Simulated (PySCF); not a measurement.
C8H6F (doublet)

Input file:

```
{"job": {"kind": "epr", "basis": "pcH-1"}, "charge": 0, "multiplicity": 2}
F     -1.995499     1.925498    -0.099369
C     -1.376419     0.739504    -0.035404
C     -1.416998    -0.122431     0.999435
C     -0.557814    -1.226978     0.684112
C     -0.073491    -1.106157    -0.712594
C     -0.298451     0.375158    -1.030917
C      0.897673     1.030964    -0.365552
C      1.510755     0.208814     0.487568
C      0.929192    -1.139619     0.426518
H     -1.983269    -0.008400     1.904233
H     -0.129243    -1.867587    -1.470876
H     -0.485848     0.663633    -2.062035
H      1.108211     2.075393    -0.514018
H      2.326344     0.465968     1.139192
H      1.540442    -2.005770     0.627796
```

Run with:

```sh
OMP_NUM_THREADS=1 python probes_run.py task.json out
```

Geometry: GFN2-xTB.

Computed with UKS B3LYP, pcH-1 on C F H, non-relativistic, mean-field spin-orbit, GIAO in PySCF.

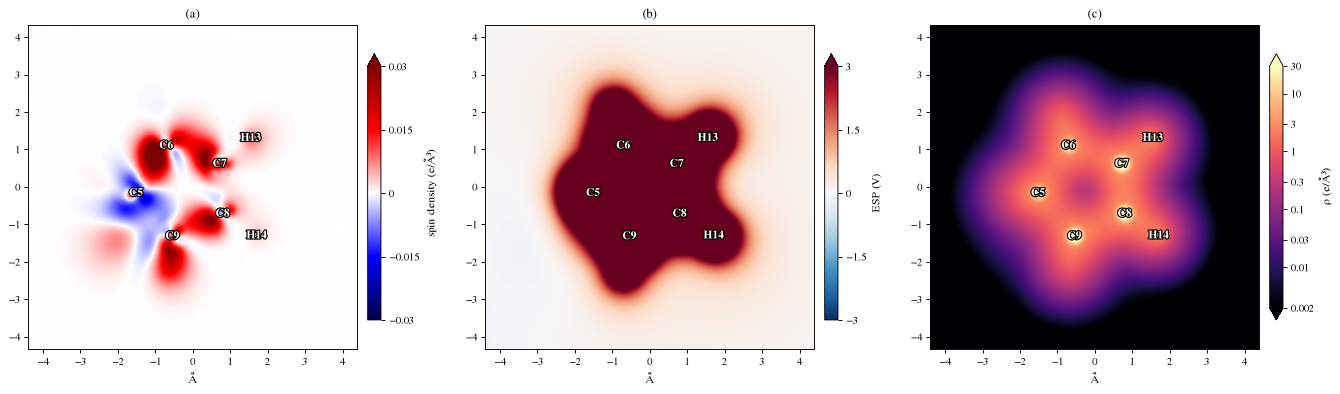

Figure 1. (a) spin density (α minus β); (b) electrostatic potential; (c) total electron density on the plane of atoms C7, C8 and C9.

Question: What does the map show?

Answer: The plane passes through C and H nuclei. C–C (1.33 Å): ρ is about 2.3 e/Å³ halfway. C–H (1.08 Å): ρ at the midpoint is about 2.1 e/Å³. C–C (1.47 Å): ρ at the midpoint is about 1.8 e/Å³. C–C (1.53 Å): the density is about 1.6 e/Å³ at the midpoint. The unpaired spin (1 electron) lies mostly on C4 (about 0.6) and C2 (about 0.1), in electrons by Hirshfeld's partition. The potential has no marked negative region in this plane.

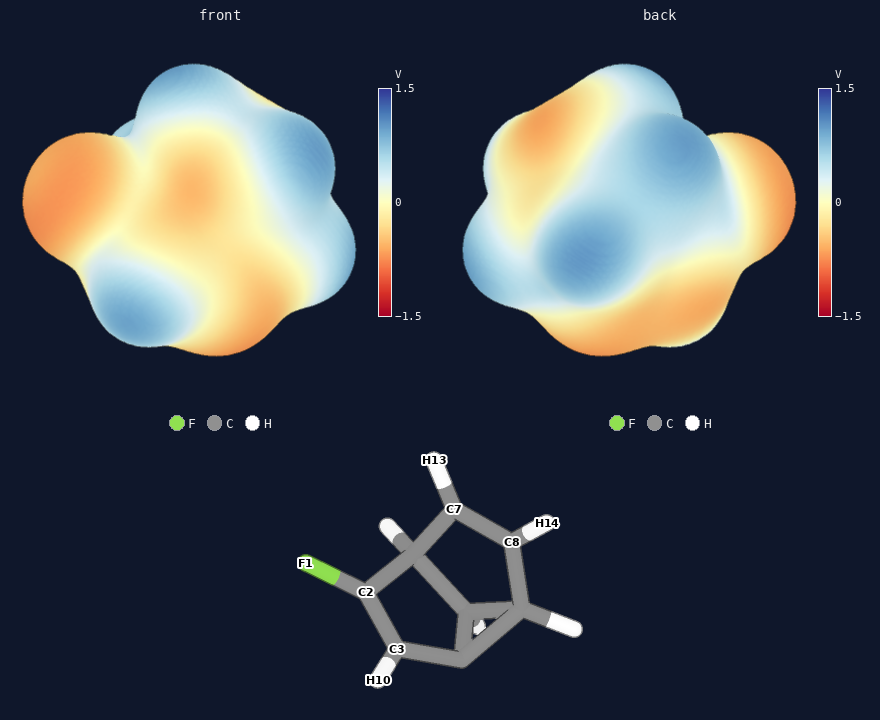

Figure 2. The electrostatic potential painted on the density surface at 0.002 e/bohr³, seen from the front and from behind; red is negative and blue positive. The bare structure is drawn below in the same view.

Question: Where is the surface potential most negative and most positive?

Answer: The most negative region (about −0.7 V) lies over F1 and C4, the most positive (about +1.0 V) over the H atoms.

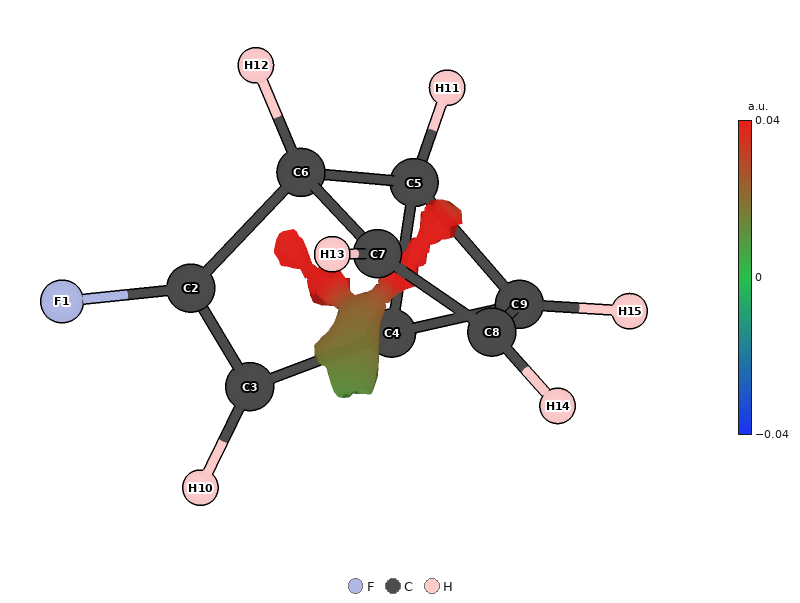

Figure 3. Non-covalent interaction (NCI) plot: the surface where the reduced density gradient is 0.5, for densities under 0.05 a.u., coloured by sign(λ₂)ρ; seen from one side.

Question: Which non-covalent interactions does the plot reveal?

Answer:
- Inside the ring or cage of C2, C3, C4, C5 and C6: steric crowding (red)
- Inside the ring or cage of C4, C5, C6, C7, C8 and C9: steric crowding (red)

Run time: the PySCF run behind this (15 atoms in its input) took 1.7 min of wall time on one thread of Arm Neoverse V2, with a peak memory of 1 GiB. The host was shared with other jobs.
